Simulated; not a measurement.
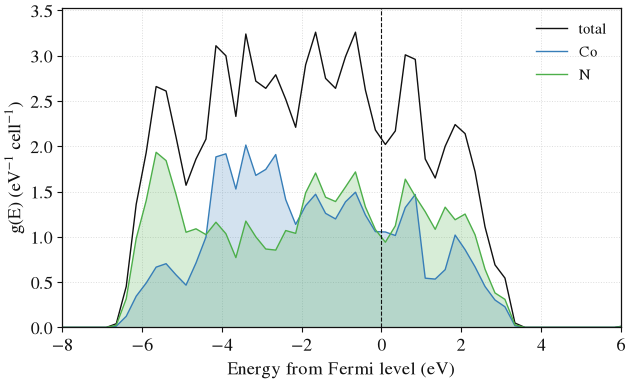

Write a caption that states what the plot shows.

Density of states of LiCoN₂, space group P1, 4 atoms in the cell. Level of theory: DFT with r2SCAN, PAW plane waves, spin-orbit coupling, 7×7×4 k mesh, 500 eV cutoff. Energies are counted from the Fermi level. The partial curves are projected on Löwdin-orthogonalised atomic shells.

It is a metal. The density of states at the Fermi level is about 2.1 per eV and cell (mean within 0.25 eV), or 0.53 per atom. By projected weight, the states within 0.3 eV of the Fermi level are Co (50 %) and N (50 %).

The run is magnetic, with a net spin moment of 1.6 μB a cell, so time reversal doesn't pair the spinor levels. The structure was built from a prototype or by substitution, so it need not be a known phase. The atoms aren't at rest in this cell (largest force 5.4 eV/Å), so the relaxed material can differ.

The run behind this (4 atoms in its input) needed 2.3 min of wall time on 2 threads (processor not recorded). The program was a development build.
